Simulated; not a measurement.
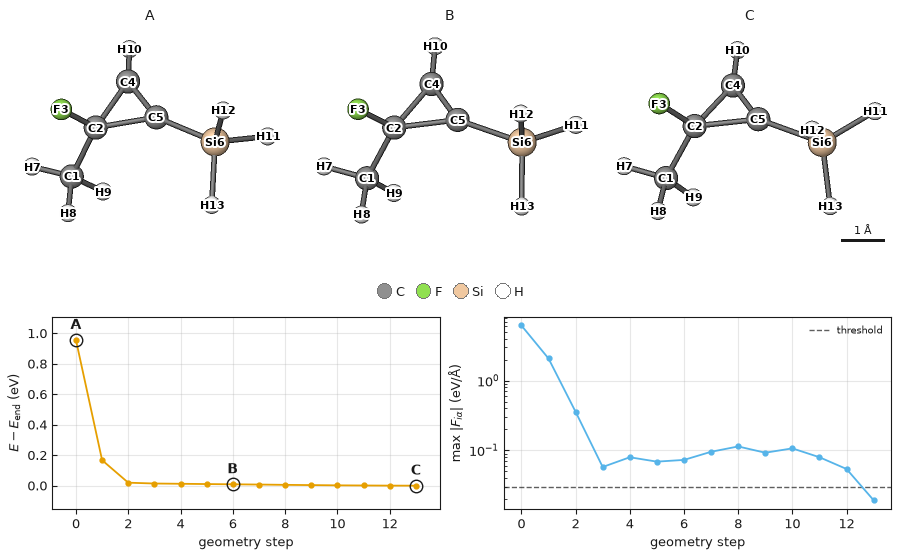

Frames of a relaxation of C₄H₇FSi (coarse preliminary run), marked on the history of the run. A ball-and-stick model, seen from a free direction.

The start comes from a force field.

All numbers below come from RKS PBE-D4/def2-SVP.

The input:
```yaml
crystal:
  periodic: [false, false, false]
  atoms:
    - {symbol: C, position_ang: [0.543500, -0.313000, 1.781000]}
    - {symbol: C, position_ang: [0.749600, -0.541700, 0.326500]}
    - {symbol: F, position_ang: [1.085100, -1.839500, -0.001400]}
    - {symbol: C, position_ang: [1.380700, 0.494100, -0.512600]}
    - {symbol: C, position_ang: [0.058500, 0.179700, -0.716000]}
    - {symbol: Si, position_ang: [-1.452600, 0.345700, -1.475000]}
    - {symbol: H, position_ang: [1.415800, -0.495200, 2.362200]}
    - {symbol: H, position_ang: [-0.277800, -0.891500, 2.123600]}
    - {symbol: H, position_ang: [0.221600, 0.790600, 2.009800]}
    - {symbol: H, position_ang: [2.168000, 1.048600, -0.748900]}
    - {symbol: H, position_ang: [-1.726400, 1.728300, -1.878300]}
    - {symbol: H, position_ang: [-1.530700, -0.511700, -2.670200]}
    - {symbol: H, position_ang: [-2.614800, -0.029200, -0.585800]}
basis:
  gaussian: {orbitals: def2-SVP}
hamiltonian: {xc: pbe, dispersion: d4}
relax: {f_tol: 0.03, max_steps: 200}
```

Launched with:
```bash
dft run in.yaml --threads 4 --pin off --events-out ev --progress --plain --max-ram 10444MiB
```

> What happens along the run?

H11 moves most after the best rigid fit: 0.72 Å. By element the largest moves are H 0.72 Å, F 0.21 Å, C 0.19 Å, Si 0.17 Å. Near-neighbour distances that change, for instance: C5–Si6 1.699 → 1.860 Å, C4–H10 0.992 → 1.098 Å, C1–H9 1.172 → 1.106 Å, C2–C5 1.444 → 1.503 Å. Among the angles between lasting bonds that change: C1–C2–C4 120.5° → 126.6°, H11–Si6–H13 104.6° → 109.9°, C1–C2–F3 114.3° → 109.1°. Among other motions, torsion angles change about C5–Si6 by about 30°. Over 13 geometry steps the energy falls by 0.956 eV. The largest force component goes from 6.2 to 0.019 eV/Å. The run took 19 s on 4 threads of Intel Xeon @ 2.60GHz, on a shared host. From step 0 to 6: H11 moves most (0.36 Å), energy −0.947 eV. From step 6 to 13: H atoms move most (0.43 Å), energy −0.009 eV.
